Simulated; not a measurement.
# States layer by layer in 1T-GeBr₂ monolayer

The density of states of 1T-GeBr₂ monolayer, projected onto the atoms of each layer (PBE-D3(BJ), 18 × 18 k-points in the plane). Symbols along the top name the layers, the dashed line is the valence edge. The brightest or darkest 1 % of values share one colour.

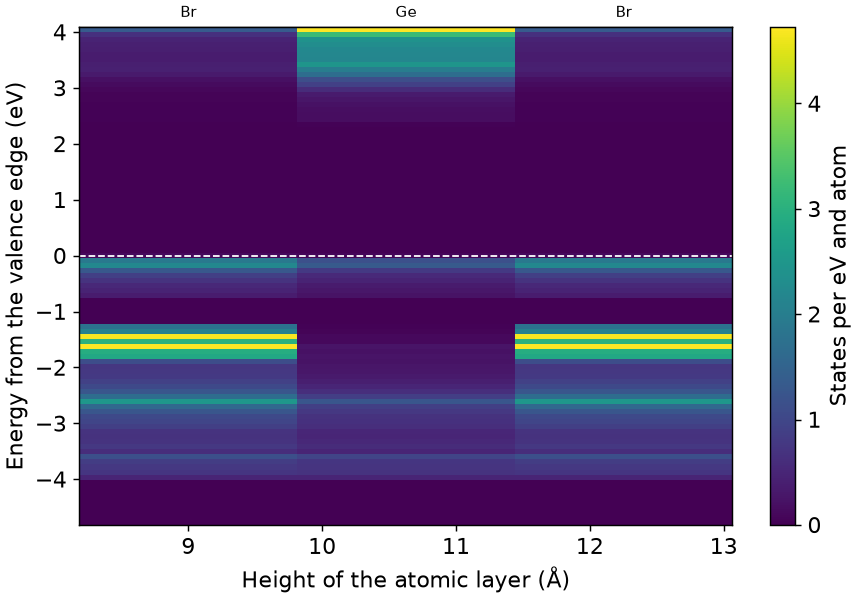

On this mesh of k-points the gap is 2.37 eV, and no layer has states in it. In the top 1 eV of the valence band the Br layers at 9.0 and 12.3 Å have the most states per atom (0.70 per eV), in the lowest 1 eV of the conduction band the Ge layer at 10.6 Å (0.63). Only some of the empty bands were computed, so the map stops below the last of them and may lack states near its top. Whether such a sheet can be made isn't tested here.

Run time: 8 s on 4 threads of AMD EPYC 9R14 (Zen 4), shared host (SCF, bands and DOS, PBE-D3(BJ), GeBr2, 3 atoms, k-mesh 18×18×1, cutoff 420 eV).
